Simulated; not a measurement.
# The crystal structure of SnPt

SnPt in the orthorhombic space group Pnma; a = 5.301 Å, b = 4.411 Å and c = 7.478 Å. The picture shows the structure after relaxing cell and atoms with LDA.

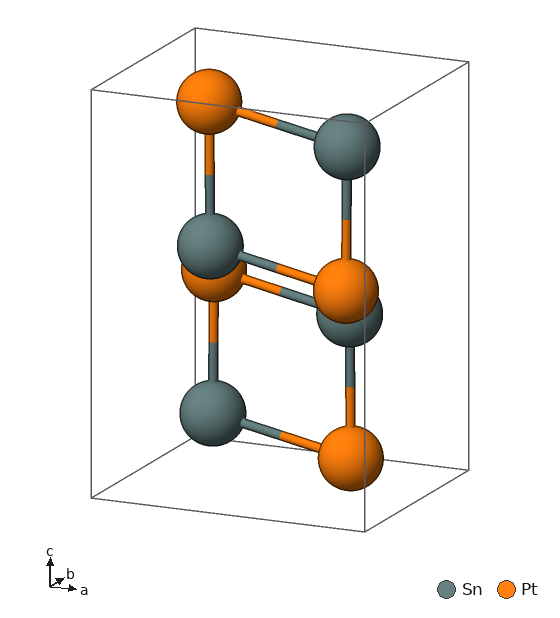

Thin lines mark the conventional cell.

Each Sn has five Pt neighbours, 2.64–2.72 Å away. Each Pt has five Sn and two Pt neighbours, five at 2.64–2.72 Å and two at 2.87 Å.

With 4 formula units in a cell of 174.9 Å³ the density is 11.92 g/cm³. The structure was constructed for the calculation and doesn't come from an experiment.

Cost of the run (cell relaxation, LDA, SnPt, 8 atoms, k-mesh 8×6×4, cutoff 420 eV): 3.5 min of wall time on 4 threads of Arm Neoverse N1, shared host.
